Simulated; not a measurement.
**Run report: FeCo2, phonon calculation**

- system: FeCo2 (P-3m1, 3 atoms in the cell)
- method: DFT PBE, scalar-relativistic, plane waves, PAW

The structure was made by a generator, so it may or may not be a known phase. The run did not end well. Figures and captions count atoms from 1; the log counts them from 0 in places.

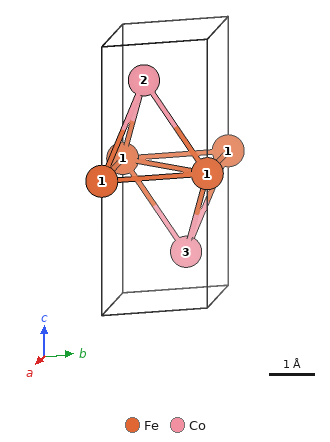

Figure 1. The structure as given in the input (ball-and-stick view of the cell of the calculation, seen slightly off an axis; atoms are numbered from 1 in the order of the input). An atom can appear more than once, as a periodic image.

Input:
```yaml
crystal:
  lattice:
    - [2.5102033462, -2.89e-08, 0.0]
    - [-1.2551016481, 2.1738998809, 0.0]
    - [0.0, 0.0, 6.174353985]
  atoms:
    - { symbol: Fe, position: [0.0, 0.0, 0.5], spin: 2.74 }
    - { symbol: Co, position: [0.6666666667, 0.3333333333, 0.8378303411], spin: 1.92 }
    - { symbol: Co, position: [0.3333333333, 0.6666666667, 0.1621696589], spin: 1.92 }
basis:
  ecutwfc: 420
kpoints:
  mp_grid: { grid: [24, 24, 8] }
hamiltonian:
  xc: pbe
scf:
  occupations: { method: gaussian, width: 0.2 }
output:
  eigenvalues: true
  populations: true
magnetization:
  spin_polarized: true
phonons:
  method: dfpt
  eigenvectors: true
```

Command:
```bash
dft run input.yaml --threads 1 --pin off --max-ram 3072MiB --backend cpu --events-out ev --progress --plain --runs-dir out
```

The program's output:
```
Engine: dft, x86_64-unknown-linux-gnu
Pseudopotentials: kind: paw
Pseudopotential: Fe, paw, valence charge 16, recommended cutoff 420 eV (normal), Fe.paw
Pseudopotential: Co, paw, valence charge 17, recommended cutoff 420 eV (normal), Co.paw
Functional definition: PBE
  parameter kappa = 0.804
  parameter beta = 0.06672455060314922
  exchange = pbe_x(kappa = kappa, mu = beta*pi^2/3)
  correlation = pbe_c(beta = beta)
Crystal: 3 atoms, lattice volume = 33.693 Å³
Basis set: ecut = 420 eV, 675 PW (Γ), exchange–correlation on 36×36×90 points (8 copies of the dense FFT grid, shifted against one another)
Bands: 34, of which v1, the nominal top of the filled ones, is band 25 counted from 1 (24 counted from 0)
Symmetry: 12 space group operations
Space group: P-3m1 (ITA 164), of the structure as read, at distance tolerance 3.2e-5 Å
Magnetic group: BNS 164.85 (UNI 1315), of the structure as read, at distance tolerance 3.2e-5 Å
k-points: 449 of 4608
Non-local potential: Fe, projectors of the file, l = 0: 3, l = 1: 2, l = 2: 3, l = 3: 1
Non-local potential: Co, projectors of the file, l = 0: 3, l = 1: 2, l = 2: 3, l = 3: 1
PAW form: soft (Blöchl's): semilocal exchange-correlation on the pseudo side does not see the compensation charge
PAW one-centre angular grid: Fe, 590 points (default); XC on 64 Gauss nodes
PAW one-centre angular grid: Co, 590 points (default); XC on 64 Gauss nodes
Initial density: superposition of atomic densities (chi_scale 0.1, normalization cell)
Starting moments: Σ|m| = 6.58 μB on 3 of 3 sites
Initial wavefunctions: pseudopotential atomic-orbital guess
Functional: x = pbe(κ = 0.804, μ = 0.2195149727645171), c = pbe(β = 0.06672455060314922)
SCF 1 converged in 13 iterations: F = -14732.698400 eV  dr2 = 1.79e-8
  greatest PAW one-centre occupation: 1.002 electrons in one spin orbital (limit 2), on the Fe atom at site 0 (counted from 0), in its partial waves of l = 1
a single point of the input's cell can leave the moments in the input for a lower state (scf.lower_state_search): this run first made a single point of its cell. This run's own SCFs start from the density of the state that the single point found, with the moments in the input. The single point stayed on the moments in the input.
k-points: 1214 of 4608 (irreducible under 2 space group operations, time reversal used)
Initial density: read from a saved state, or passed on in memory by an earlier SCF of this step, an earlier step, the calling program or the single point that the run made first
Stability of the state it starts from, as read at its close in the collinear treatment: not read negative (Ritz values of 1 − χ₀K, real part plus size of imaginary part, from 0.74 to 0.97, by its mixing steps under the symmetry group of the SCF that read it); its run was given moments
Starting moments: Σ|m| = 6.58 μB on 3 of 3 sites; this step starts from the density that it was given
iter 1 solved again at ethr=3.81e-9 eV; its pass at ethr=3.10e-3 eV (dr2=1.91e-6 eV) is discarded
SCF iter   1: F=—  HF=-14732.698400 eV  |F-HF|=—  |Δ(HF+E_count)|=         —  Δρ=1.26e-6 (↑1.26e-6 ↓1.18e-6)  dr2=1.27e-9  dr2_m=4.81e-11  M=5.816 μB ∫|m|=6.216 μB  β_m=0.65  ethr=3.81e-9  ⟨swp⟩=4.0  Hψ=556913  notcnv=0
preconditioner: auto → none  [metal: Δε(μ)=0.002 eV  Ē_g=8.709 eV  σ=0.200 eV  W_gap=0.00  n_scr=2 (ndim 8)  ℏωp=32.6 eV  f_vac=0.000  D(μ)=2.96/eV (n_scr^D=36)]
SCF iter   2: F=—  HF=-14732.698400 eV  |F-HF|=—  |Δ(HF+E_count)|=   3.64e-9  Δρ=2.23e-6 (↑2.23e-6 ↓1.06e-6)  dr2=2.77e-9  dr2_m=1.17e-10  M=5.816 μB ∫|m|=6.216 μB  β_m=0.30  ethr=2.54e-12  ⟨swp⟩=2.4  Hψ=148348  notcnv=0
SCF iter   3: F=—  HF=-14732.698400 eV  |F-HF|=—  |Δ(HF+E_count)|=  4.53e-10  Δρ=5.37e-7 (↑5.37e-7 ↓4.38e-7)  dr2=1.63e-10  dr2_m=3.00e-11  M=5.816 μB ∫|m|=6.216 μB  β_m=0.42  ethr=2.54e-12  ⟨swp⟩=2.0  Hψ=119783  notcnv=0
SCF iter   4: F=—  HF=-14732.698400 eV  |F-HF|=—  |Δ(HF+E_count)|=  1.27e-11  Δρ=2.34e-7 (↑1.73e-7 ↓2.34e-7)  dr2=1.00e-10  dr2_m=2.68e-12  M=5.816 μB ∫|m|=6.216 μB  β_m=0.40  ethr=1.00e-12  ⟨swp⟩=1.0  Hψ=82563  notcnv=0
SCF iter   5: F=—  HF=-14732.698400 eV  |F-HF|=—  |Δ(HF+E_count)|=  3.64e-12  Δρ=8.92e-8 (↑2.36e-8 ↓8.92e-8)  dr2=3.42e-12  dr2_m=5.76e-13  M=5.816 μB ∫|m|=6.216 μB  β_m=0.49  ethr=1.00e-12  ⟨swp⟩=1.0  Hψ=82552  notcnv=0
SCF iter   6: F=—  HF=-14732.698400 eV  |F-HF|=—  |Δ(HF+E_count)|=  3.64e-12  Δρ=4.85e-8 (↑4.29e-8 ↓4.85e-8)  dr2=3.80e-13  dr2_m=4.41e-13  M=5.816 μB ∫|m|=6.216 μB  β_m=0.74  ethr=1.00e-12  ⟨swp⟩=1.0  Hψ=82552  notcnv=0
SCF iter   7: F=—  HF=-14732.698400 eV  |F-HF|=—  |Δ(HF+E_count)|=  5.46e-12  Δρ=1.30e-7 (↑6.53e-8 ↓1.30e-7)  dr2=1.61e-11  dr2_m=6.74e-13  M=5.816 μB ∫|m|=6.216 μB  β_m=0.65  ethr=1.00e-12  ⟨swp⟩=1.0  Hψ=82552  notcnv=0
SCF iter   8: F=-14732.698400 eV  HF=-14732.698400 eV  |F-HF|=3.64e-12  |Δ(HF+E_count)|=  1.82e-12  Δρ=8.35e-8 (↑2.05e-8 ↓8.35e-8)  dr2=5.95e-12  dr2_m=3.32e-13  M=5.816 μB ∫|m|=6.216 μB  ethr=1.00e-12  ⟨swp⟩=3.0  Hψ=277969  notcnv=0
SCF 2 converged in 8 iterations: F = -14732.698400 eV  dr2 = 5.95e-12
DFPT response loops at Γ: preconditioner auto → Kerker (q_TF=auto, 2.914 Å⁻¹) (partly filled bands, converged f_vac=0.000); β = 1.00, the filter's whole step (`scf.mixing.beta` (0.30) is not read by the response loops under this deck's `scf.mixing.preconditioner`; to damp them name `kerker` or `kerker_dos`, under which they read `scf.mixing.beta`, and type it under 1.00, their step now; both keys bind the ground state too); Broyden in place of MSR1
the run's response loops start from zero, take more passes and end by a threshold: the memory limit or budget leaves too little room for the subspace of the ground state's own states beside the solves, or none could be made (phonons.method)
```

Outcome:

- outcome: stopped at the time limit
- space group (tolerance 0.01 Å): P-3m1 (164)
- hardware: 1 thread of Intel Xeon (Granite Rapids), 192 GiB of memory available, shared host
- wall time: 19 min
- peak memory: 3 GiB

The run was cut off by its time limit, so the output is incomplete. Results for this metal are sensitive to the k-point mesh.
